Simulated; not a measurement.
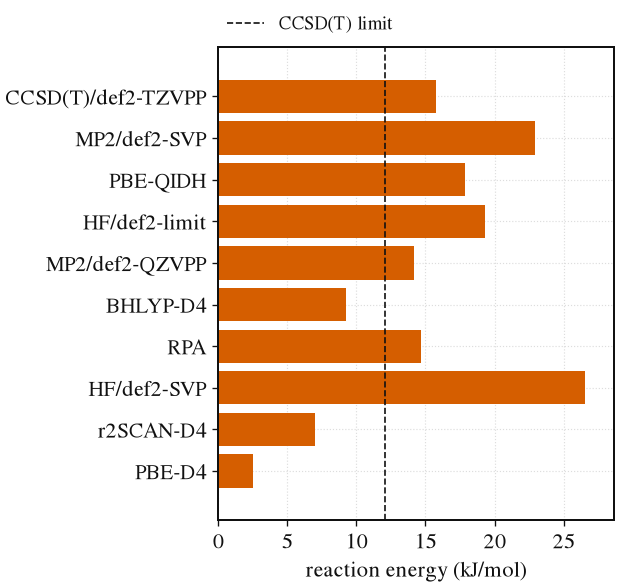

Electronic reaction energy of BSnNH₆ (N[BH][SnH3]) + C₂H₂F₄ (FCC(F)(F)F) → CH₅BFN (NBCF) + CH₃F₃Sn (F[C](F)(F)[SnH3]) (SMILES in brackets) at several levels (functionals in def2-TZVPP unless a basis is named), isolated molecules at PBE0-D4 triple-zeta geometries, minima by their frequencies, no zero-point or thermal terms. The line is frozen-core CCSD(T) at the basis limit (MP2 extrapolated from triple and quadruple zeta, plus CCSD(T) less MP2 in a smaller set). PBE-QIDH and RPA hold a correlation term that converges slowly with the basis, so part of the distance to the limit is basis error. No dispersion term is added to PBE-QIDH. The distance of CCSD(T)/def2-TZVPP, MP2/def2-SVP, MP2/def2-QZVPP and HF/def2-SVP to the limit includes basis error. Core potentials past Kr.

### Which level comes closest to the line (CCSD(T) limit), and which misses most?

Closest MP2/def2-QZVPP (14.2 kJ/mol), against 12.1 kJ/mol; farthest HF/def2-SVP (26.5 kJ/mol).

### Give the values.

| level | kJ/mol | less CCSD(T) limit |
| --- | --- | --- |
| CCSD(T)/def2-TZVPP | 15.8 | 3.7 |
| MP2/def2-SVP | 22.9 | 10.8 |
| PBE-QIDH | 17.9 | 5.8 |
| HF/def2-limit | 19.3 | 7.2 |
| MP2/def2-QZVPP | 14.2 | 2.1 |
| BHLYP-D4 | 9.3 | −2.8 |
| RPA | 14.7 | 2.6 |
| HF/def2-SVP | 26.5 | 14.5 |
| r2SCAN-D4 | 7.0 | −5.1 |
| PBE-D4 | 2.5 | −9.6 |
| CCSD(T) limit | 12.1 | 0.0 |

Note: outer-core shells are correlated without core-valence functions, which makes the correlated values less sure; spin-orbit coupling is left out, and with Sn it can shift these values; one conformer of each flexible molecule.
